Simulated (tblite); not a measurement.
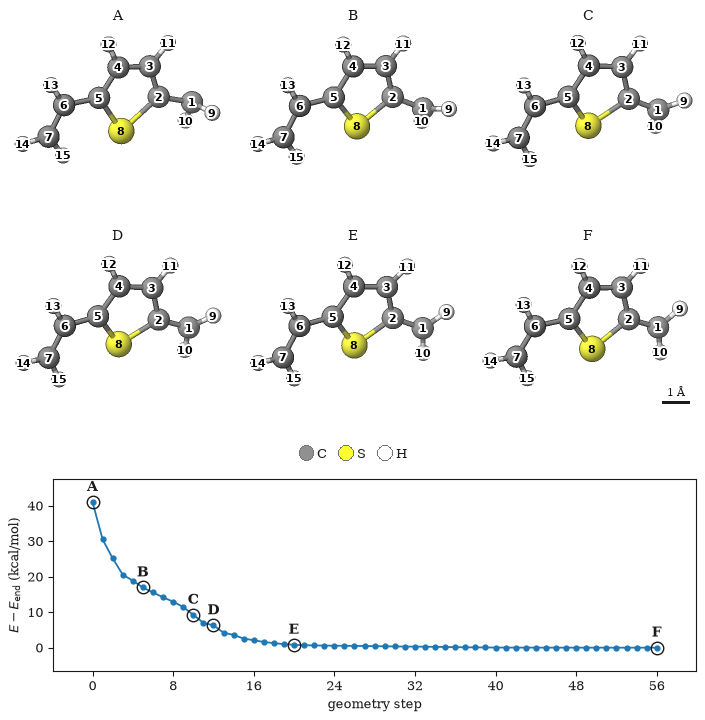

Frames of a relaxation of C7H7S (multiplicity 2), marked on the history of the run. Style: ball-and-stick. Shown at a tilt.

Computed with GFN2-xTB geometry optimisation, gas phase in tblite. 

Question: Describe the path.

Answer: H9 moves most after the best rigid fit: 1.13 Å. By element the largest moves are H 1.13 Å, C 0.26 Å, S 0.09 Å. Among the contacts that change: C1–C2 1.491 → 1.350 Å, C2–S8 1.906 → 1.770 Å, C5–S8 1.820 → 1.742 Å, C4–C5 1.351 → 1.397 Å. Among the angles between lasting bonds that change: C2–C1–H9 106.4° → 120.5°, C2–C1–H10 108.0° → 121.7°, C5–C6–C7 119.0° → 125.2°. After 56 geometry steps the energy has fallen by 41.0 kcal/mol. From step 0 to 5: C1 moves most (0.30 Å), energy −24.1 kcal/mol. From step 5 to 10: H9 moves most (0.35 Å), energy −7.72 kcal/mol. From step 10 to 12: H atoms move most (0.23 Å), energy −2.96 kcal/mol. From step 12 to 20: H atoms move most (0.22 Å), energy −5.47 kcal/mol. From step 20 to 56: S8 moves most (0.25 Å), energy −0.81 kcal/mol.

Timing: the GFN2-xTB geometry optimisation behind this (15 atoms in its input) took 0.39 s of wall time on one thread of Arm Neoverse V1, with a peak memory of 0.17 GiB. The host was shared with other jobs, which can slow a run.
